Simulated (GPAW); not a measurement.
# TePb (honeycomb monolayer): G0W0 on several meshes in GPAW

Aim: the GW shift of TePb (honeycomb monolayer) against the k mesh.

Main program and level: GPAW 26.7.0; PBE and many-body steps on it, plane waves.

## Step 1: Set-up

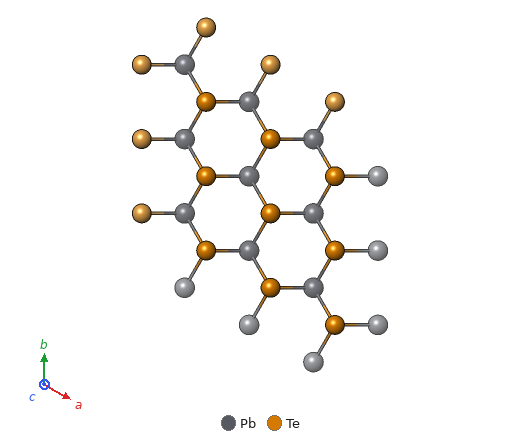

The cell as given, from above (lead dark grey, tellurium orange). 3×3×1 cells are drawn. Some periodic images of atoms are drawn too.

The cell holds 2 atoms: 1 Pb and 1 Te. Cell: a = 4.337 Å, b = 4.337 Å, c = 11.400 Å, α = 90.0°, β = 90.0°, γ = 120.0°. Vacuum lies along c.

As a file:

```xyz
2
Lattice="4.3370 0.0000 0.0000 -2.1685 3.7560 0.0000 0.0000 0.0000 11.4000" Properties=species:S:1:pos:R:3
Pb    0.0000    2.5040    4.8614
Te    2.1685    1.2520    6.5381
```

The structure was relaxed with PBE. The runs that relaxed it are not among those shown. Spin-orbit coupling is left out unless a step names it.

## Step 2: Empty states on the mesh, 6×6×1 mesh, 311 bands

This step: GPAW 26.7.0; DFT, PBE, plane waves, PAW.

The sums over transitions need many empty states on a uniform mesh; this step solves for them.

run.py

```python
import json
import numpy as np
from gpaw.mpi import world
from gpaw import GPAW

calc = GPAW('gs.gpw').fixed_density(kpts={'size': (6, 6, 1), 'gamma': True},
    parallel={'domain': 1, 'band': 1},
    txt='nscf.txt')
calc.diagonalize_full_hamiltonian(nbands=311)
calc.write('full.gpw', mode='all')
res = {}
kpts = calc.get_ibz_k_points()
res['kpts'] = kpts
res['eigenvalues'] = [calc.get_eigenvalues(kpt=k) for k in range(len(kpts))]
res['n_electrons'] = calc.get_number_of_electrons()

if world.rank == 0:
    with open('result.json', 'w') as f:
        json.dump(res, f, default=lambda x: x.tolist())
```

On the command line:

```sh
$ mpirun -n 7 gpaw python run.py
```

Numbers of over 12 decimals in the logs are rounded to 6 here.

The program printed:

```text
Diagonalizing LCAO Hamiltonian
Converting LCAO to pw mode
convergence criteria:
- Maximum integral of absolute [eigenst]ate change: 4e-08 eV^2 / valence electron
maximum number of iterations: 100

SCF iterations
|iter     |     time |      energy | eigst |  dens |
|iter:   1|  |             | +1.47 |       |
|iter:   2|  |             | +0.12 |       |
|iter:   3|  |             | -1.01 |       |
[...]
|iter:  10|  |             | -6.23 |       |
|iter:  11|  |             | -6.99 |       |
|iter:  12|  |             | -7.83c|       |
SCF steps: 12
  __  _  _
 | _ |_)|_||  |
 |__||  | ||/\| - 26.7.0

Input parameters:
  mode=PW(ecut=450.000000),
  convergence={'density': 1e-06, 'bands': -3},
  gpts=array([24, 24, 56]),
  kpts=MonkhorstPack(size=(6, 6, 1), gamma=True),
  maxiter=100,
  nbands=17,
  occupations=Occupations(name='fermi-dirac', width=0.001, fixmagmom=False),
  parallel={'domain': 1, 'band': 1},
  xc=XC(name='PBE')
Matrix size: 4029x4029
# Writing to full.gpw (mode='all')
  [... matrices ...]

timing:  # [seconds]
  Total: 48.001  # ━━━━━━━━━━━━━━━━━━━━━━━━━━━━━━━━━━━━━━━━━━━━━━━━━━━━━━━━━━
```

Elapsed: 54 s, on 7 MPI ranks of Intel Xeon Platinum 8259CL at 2.50GHz (Skylake/Cascade Lake), shared host; peak memory 8.3 GiB; 6.3 min of CPU time.

This step gave:

```yaml
gap: 1.687 eV
k_of_the_valence_top: 0, 0, 0
k_of_the_conduction_bottom: 0, 0, 0
least_direct_gap: 1.687 eV
k_points_computed: 7
lowest_point_of_the_top_converged_band_above_the_valence_top: 77.3207 eV
```

On this mesh the gap is 1.687 eV.

## Step 3: 6×6×1

Now the one-shot GW correction: screening in the RPA, then the self-energy of the levels asked for.

This step: G0W0 on PBE, plane waves, PAW.

run.py

```python
import json
import numpy as np
from gpaw.mpi import world
from gpaw.response.g0w0 import G0W0

gw = G0W0('full.gpw',
    filename='gw',
    kpts=[0],
    bands=(8, 12),
    ecut=24,
    nbands=49,
    truncation='2D',
    integrate_gamma='sphere',
    q0_correction=True,
    frequencies={'type': 'nonlinear', 'domega0': 0.15, 'omega2': 15.0},
    eta=0.1,
    nblocksmax=True)
gw.calculate()
res = {mode: {k: v for k, v in r.items() if k != 'sigma_eskwn'}
       for mode, r in gw.all_results.items()}

if world.rank == 0:
    with open('result.json', 'w') as f:
        json.dump(res, f, default=lambda x: x.tolist())
```

On the command line:

```sh
$ mpirun -n 8 gpaw python run.py
```

The program printed:

```text
Using integrator: PointIntegrator
NonLinearFrequencyDescriptor(from 0.000 to 37.613 eV, 124 points)
Nonperiodic BCs:  [False False  True]
Using integrator: PointIntegrator
NonLinearFrequencyDescriptor(from 0.000 to 37.613 eV, 124 points)
Nonperiodic BCs:  [False False  True]
Applying analytical 2D correction to W:
    Evaluating Gamma point contribution to W on a 17x17x1 grid
  ___  _ _ _
 |   || | | |
 | | || | | |
 |__ ||_____|
 |___|

BZ k-points: Symmetries present (total): 6

  [... matrices ...]
36 k-points: 6 x 6 x 1 Monkhorst-Pack grid + [1/12,1/12,0.000000]
7 k-points in the irreducible part of the Brillouin zone
       k-points in crystal coordinates                weights
   0:     0.00000000    0.00000000    0.00000000          1/36
   1:     0.16666667    0.00000000    0.00000000          6/36
   2:     0.33333333   -0.16666667    0.00000000          6/36
   3:     0.33333333    0.00000000    0.00000000          6/36
   4:     0.33333333    0.33333333    0.00000000          2/36
   5:     0.50000000    0.33333333    0.00000000         12/36
   6:     0.50000000    0.50000000    0.00000000          3/36

Distributing spins, k-points and bands (1 x 1 x 4) over 2 processes
Number of blocks: 4

Quasi particle states:
k-points (IBZ indices): [0]
Band range: (8, 12)
  [... matrices ...]
Computational parameters:
Plane wave cut-off: 24 eV
Number of bands: 49
Coulomb cutoff: 2D
Broadening: 0.1 eV

fxc modes: GW
Kernel: RPA
Using full-frequency real axis integration
Summing all q:

Calculating screened Coulomb potential
2D Coulomb truncation
NonLinearFrequencyDescriptor(from 0.000 to 37.613 eV, 124 points)
Removing empty qpoint cache files...

Calculating chi0 body with:
    Ground state adapter containing:
    Number of spins: 1
    Number of kpoints: 36
    Number of irreducible kpoints: 7
    Number of completely occupied states: 10
    Number of partially occupied states: 10
    Occupied states memory: 4.921875 M / cpu

    Linear response parametrization:
    q_c: [1.3877787807814457e-17, 1.3877787807814457e-17, 0.0]
    Number of frequency points: 124
    Planewave cutoff: 24.0
    Number of bands: 49
    Number of planewaves: 51
    Broadening (eta): 0.1
    comm.size: 8
    kncomm.size: 2
    blockcomm.size: 4

    Memory estimate of potentially large arrays:
        chi0_wGG: 1.230331 M / cpu
Integrating chi0 body.

Symmetries of q_c:
    Direct symmetries (Uq -> q): 6
    Indirect symmetries (TUq -> q): 6
In total 12 allowed symmetries.

  [... matrices ...]
7 groups of equivalent kpoints. 80.555556% reduction.

Integral kind: spectral function
Integrating chi0 head and wings.

Symmetries of q_c:
    Direct symmetries (Uq -> q): 6
    Indirect symmetries (TUq -> q): 6
In total 12 allowed symmetries.

  [... matrices ...]
7 groups of equivalent kpoints. 80.555556% reduction.

Integral kind: spectral function wings

Calculating chi0 body with:
    Ground state adapter containing:
    Number of spins: 1
    Number of kpoints: 36
    Number of irreducible kpoints: 7
    Number of completely occupied states: 10
    Number of partially occupied states: 10
[... the further q-points ...]

Results:
f:      Occupation numbers
eps:     KS-eigenvalues [eV]
vxc:     KS vxc [eV]
exx:     Exact exchange [eV]
sigma:   Self-energies [eV]
dsigma:  Self-energy derivatives
Z:       Renormalization factors
qp:      QP-energies [eV]

k-point 0 (0): (0.000, 0.000, 0.000)                GW
band       f     eps     vxc     exx   sigma  dsigma       Z      qp
                                                                   GW
   8   1.000  -1.348 -14.011 -15.576   1.570  -0.351   0.740  -1.344
   9   1.000  -1.348 -14.011 -15.576   1.570  -0.351   0.740  -1.344
  10   0.000   0.339 -10.394  -7.286  -1.949  -0.318   0.759   1.218
  11   0.000   2.341 -12.319  -8.318  -2.317  -0.388   0.720   3.554
```

It took 22 s on 8 MPI ranks; peak memory 2.5 GiB; 2.8 min of CPU time.

This step gave:

| Property | Result |
| --- | --- |
| G0W0 gap on the points computed | 2.562 eV |
| least direct G0W0 gap on the computed points | 2.562 eV |
| Z at the valence top | 0.7404 |
| Z at the conduction bottom | 0.7587 |
| starting gap on the mesh | 1.687 eV |
| k of the valence top | 0, 0, 0 |
| k of the conduction bottom | 0, 0, 0 |

The gap on the mesh goes from 1.69 eV to 2.56 eV, a correction of +0.88 eV.

## Step 4: Empty states on the mesh, 9×9×1 mesh, 59 bands

This step: DFT, PBE, plane waves, PAW.

run.py

```python
import json
import numpy as np
from gpaw.mpi import world
from gpaw import GPAW

calc = GPAW('gs.gpw').fixed_density(kpts={'size': (9, 9, 1), 'gamma': True},
    nbands=68,
    convergence={'bands': 59},
    txt='nscf.txt')
calc.write('full.gpw', mode='all')
res = {}
kpts = calc.get_ibz_k_points()
res['kpts'] = kpts
res['eigenvalues'] = [calc.get_eigenvalues(kpt=k) for k in range(len(kpts))]
res['n_electrons'] = calc.get_number_of_electrons()

if world.rank == 0:
    with open('result.json', 'w') as f:
        json.dump(res, f, default=lambda x: x.tolist())
```

On the command line:

```sh
$ mpirun -n 8 gpaw python run.py
```

The program printed:

```text
Diagonalizing LCAO Hamiltonian
Converting LCAO to pw mode
convergence criteria:
- Maximum integral of absolute [eigenst]ate change: 4e-08 eV^2 / valence electron
maximum number of iterations: 100

SCF iterations
|iter     |     time |      energy | eigst |  dens |
|iter:   1|  |             | +3.81 |       |
|iter:   2|  |             | +2.42 |       |
|iter:   3|  |             | +1.39 |       |
[...]
|iter:  12|  |             | -6.33 |       |
|iter:  13|  |             | -6.97 |       |
|iter:  14|  |             | -7.42c|       |
SCF steps: 14
  __  _  _
 | _ |_)|_||  |
 |__||  | ||/\| - 26.7.0

Input parameters:
  mode=PW(ecut=450.000000),
  convergence={'bands': 59},
  gpts=array([24, 24, 56]),
  kpts=MonkhorstPack(size=(9, 9, 1), gamma=True),
  maxiter=100,
  nbands=68,
  occupations=Occupations(name='fermi-dirac', width=0.001, fixmagmom=False),
  parallel={},
  xc=XC(name='PBE')
# Writing to full.gpw (mode='all')
  [... matrices ...]

timing:  # [seconds]
  Total: 0.152  # ━━━━━━━━━━━━━━━━━━━━━━━━━━━━━━━━━━━━━━━━━━━━━━━━━━━━━━━━━━━
```

Elapsed: 17 s, on 8 MPI ranks; peak memory 1.5 GiB; 2.3 min of CPU time.

This step gave:

* gap: 1.687 eV
* k of the valence top: 0, 0, 0
* k of the conduction bottom: 0, 0, 0
* least direct gap: 1.687 eV
* k points computed: 12
* lowest point of the top converged band, above the valence top: 23.66 eV

On this mesh the gap is 1.687 eV.

## Step 5: 9×9×1

This step: G0W0 on PBE, plane waves, PAW.

run.py

```python
import json
import numpy as np
from gpaw.mpi import world
from gpaw.response.g0w0 import G0W0

gw = G0W0('full.gpw',
    filename='gw',
    kpts=[0],
    bands=(8, 12),
    ecut=24,
    nbands=49,
    truncation='2D',
    integrate_gamma='sphere',
    q0_correction=True,
    frequencies={'type': 'nonlinear', 'domega0': 0.15, 'omega2': 15.0},
    eta=0.1,
    nblocksmax=True)
gw.calculate()
res = {mode: {k: v for k, v in r.items() if k != 'sigma_eskwn'}
       for mode, r in gw.all_results.items()}

if world.rank == 0:
    with open('result.json', 'w') as f:
        json.dump(res, f, default=lambda x: x.tolist())
```

On the command line:

```sh
$ mpirun -n 8 gpaw python run.py
```

The program printed:

```text
Using integrator: PointIntegrator
NonLinearFrequencyDescriptor(from 0.000 to 38.242 eV, 125 points)
Nonperiodic BCs:  [False False  True]
Using integrator: PointIntegrator
NonLinearFrequencyDescriptor(from 0.000 to 38.242 eV, 125 points)
Nonperiodic BCs:  [False False  True]
Applying analytical 2D correction to W:
    Evaluating Gamma point contribution to W on a 11x11x1 grid
  ___  _ _ _
 |   || | | |
 | | || | | |
 |__ ||_____|
 |___|

BZ k-points: Symmetries present (total): 6

  [... matrices ...]
81 k-points: 9 x 9 x 1 Monkhorst-Pack grid
12 k-points in the irreducible part of the Brillouin zone
       k-points in crystal coordinates                weights
   0:     0.00000000    0.00000000    0.00000000          1/81
   1:     0.11111111    0.00000000    0.00000000          6/81
   2:     0.22222222   -0.11111111    0.00000000          6/81
[...]
9:     0.44444444    0.00000000    0.00000000          6/81
          ...
  11:     0.44444444    0.44444444    0.00000000          6/81

Distributing spins, k-points and bands (1 x 1 x 4) over 2 processes
Number of blocks: 4

Quasi particle states:
k-points (IBZ indices): [0]
Band range: (8, 12)
  [... matrices ...]
Computational parameters:
Plane wave cut-off: 24 eV
Number of bands: 49
Coulomb cutoff: 2D
Broadening: 0.1 eV

fxc modes: GW
Kernel: RPA
Using full-frequency real axis integration
Summing all q:

Calculating screened Coulomb potential
2D Coulomb truncation
NonLinearFrequencyDescriptor(from 0.000 to 38.242 eV, 125 points)
Removing empty qpoint cache files...

Calculating chi0 body with:
    Ground state adapter containing:
    Number of spins: 1
    Number of kpoints: 81
    Number of irreducible kpoints: 12
    Number of completely occupied states: 10
    Number of partially occupied states: 10
    Occupied states memory: 4.921875 M / cpu

    Linear response parametrization:
    q_c: [0.0, 0.0, 0.0]
    Number of frequency points: 125
    Planewave cutoff: 24.0
    Number of bands: 49
    Number of planewaves: 51
    Broadening (eta): 0.1
    comm.size: 8
    kncomm.size: 2
    blockcomm.size: 4

    Memory estimate of potentially large arrays:
        chi0_wGG: 1.240253 M / cpu
Integrating chi0 body.

Symmetries of q_c:
    Direct symmetries (Uq -> q): 6
    Indirect symmetries (TUq -> q): 6
In total 12 allowed symmetries.

  [... matrices ...]
12 groups of equivalent kpoints. 85.185185% reduction.

Integral kind: spectral function
Integrating chi0 head and wings.

Symmetries of q_c:
    Direct symmetries (Uq -> q): 6
    Indirect symmetries (TUq -> q): 6
In total 12 allowed symmetries.

  [... matrices ...]
12 groups of equivalent kpoints. 85.185185% reduction.

Integral kind: spectral function wings

Calculating chi0 body with:
    Ground state adapter containing:
    Number of spins: 1
    Number of kpoints: 81
    Number of irreducible kpoints: 12
    Number of completely occupied states: 10
    Number of partially occupied states: 10
    Occupied states memory: 4.921875 M / cpu

[... the further q-points ...]

Results:
f:      Occupation numbers
eps:     KS-eigenvalues [eV]
vxc:     KS vxc [eV]
exx:     Exact exchange [eV]
sigma:   Self-energies [eV]
dsigma:  Self-energy derivatives
Z:       Renormalization factors
qp:      QP-energies [eV]

k-point 0 (0): (0.000, 0.000, 0.000)                GW
band       f     eps     vxc     exx   sigma  dsigma       Z      qp
                                                                   GW
   8   1.000  -1.348 -14.011 -15.521   1.541  -0.349   0.741  -1.325
   9   1.000  -1.348 -14.011 -15.521   1.541  -0.349   0.741  -1.325
  10   0.000   0.339 -10.394  -7.357  -1.887  -0.301   0.769   1.223
  11   0.000   2.341 -12.319  -8.324  -2.316  -0.380   0.725   3.558
```

It took 52 s on 8 MPI ranks; peak memory 3.1 GiB; 6.9 min of CPU time.

Numbers from this step:

* G0W0 gap on the points computed: 2.548 eV
* least direct G0W0 gap on the computed points: 2.548 eV
* Z at the valence top: 0.7415
* Z at the conduction bottom: 0.7689
* starting gap on the mesh: 1.687 eV
* k of the valence top: 0, 0, 0
* k of the conduction bottom: 0, 0, 0

Against G0W0 in GPAW (6×6×1 mesh, 49 bands, screening to 24 eV, full frequency, Hilbert transform), the gap moves by −0.014 eV.

## Step 6: The runs together

Times are wall times on 8 MPI ranks of Intel Xeon Platinum 8259CL at 2.50GHz (Skylake/Cascade Lake), shared host, good to a factor of about two.

```csv
run,mesh,bands,screening cutoff (eV),DFT gap (eV),gap on the mesh (eV),direct (eV),time
6×6×1,6×6×1,49,24,1.687,2.562,2.562,22 s
9×9×1,9×9×1,49,24,1.687,2.548,2.548,52 s
```

## Step 7: Summary of results

```
6×6×1        : 2.562 eV
9×9×1        : 2.548 eV
known limits : not at the basis limit; no spin-orbit coupling
```

**Reading.** 9×9×1: −0.014 eV against 6×6×1. Bands and cutoff are finite, so the gap is not at the basis limit. The miss can reach some tenths of an eV and take either sign; the mesh is an error of its own. These stock PAW sets were not made for GW; the filled d or f shell of Te lies in the frozen core, which bears on start and correction. In the G0W0 runs levels were corrected at 1 k point alone, so a gap called «on the mesh» is the least over those, and an edge elsewhere would be missed. Mesh or cutoff lie under what a gap needs, so these runs test behaviour and cost; their gaps are not to be quoted. Where an edge is built on 6p states of lead, bismuth or thallium, scalar-relativistic gaps usually stand too wide, by a few tenths to over one eV. The many-body steps are scalar-relativistic: spin-orbit coupling is not in them.

[Paths, hosts, dates, memory and timing lines, banners, echoed tables and standing remarks are left out of the program output.]

[Logs are printed without paths, hosts, clocks, repeated set-up lines and the standing remarks that a program may print on its own settings, such as how far it seeks lower states.]

[Runs of the session that timed out or met a known fault of the program may be left out.]

[Hosts, paths, dates, database ids (printed as entryN), source tags and the programs' standing remarks are cut or masked in the printed files.]
